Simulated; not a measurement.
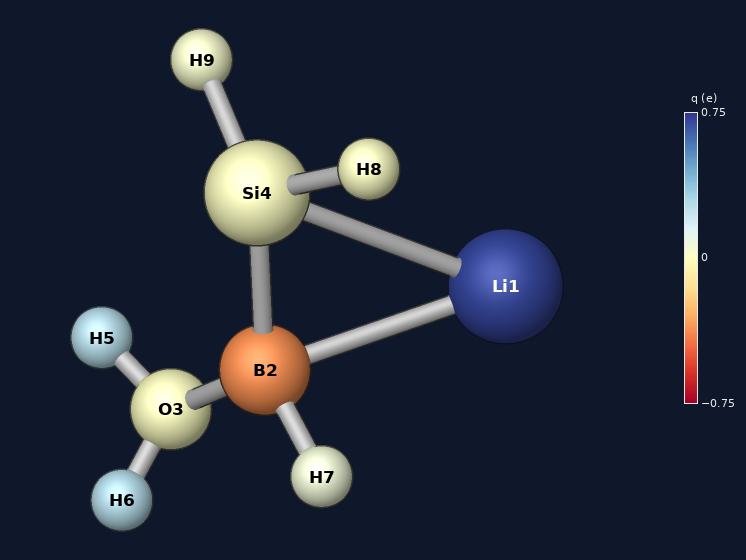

Atoms are coloured by their Mulliken charges. The species has charge +1 and is a spin singlet. The computed structure is the end point of a PBE-D4/def2-SVP optimisation. No frequency run is at hand to confirm it as a minimum. Properties computed with RKS PBE-D4/def2-SVP.

Give the Mulliken charges atom by atom.

```json
{"atom": "Li1", "value (e)": "0.71"}
{"atom": "B2", "value (e)": "−0.36"}
{"atom": "O3", "value (e)": "0.01"}
{"atom": "Si4", "value (e)": "0.01"}
{"atom": "H5", "value (e)": "0.26"}
{"atom": "H6", "value (e)": "0.26"}
{"atom": "H7", "value (e)": "0.07"}
{"atom": "H8", "value (e)": "0.01"}
{"atom": "H9", "value (e)": "0.04"}
```

Mulliken values depend strongly on the basis set and can even reverse the polarity of a bond.

Time and hardware: the run behind this (9 atoms in its input) needed 32 s of wall time on 2 threads of Arm Neoverse V1. The host was shared, so the time is rough. The program was a development build.
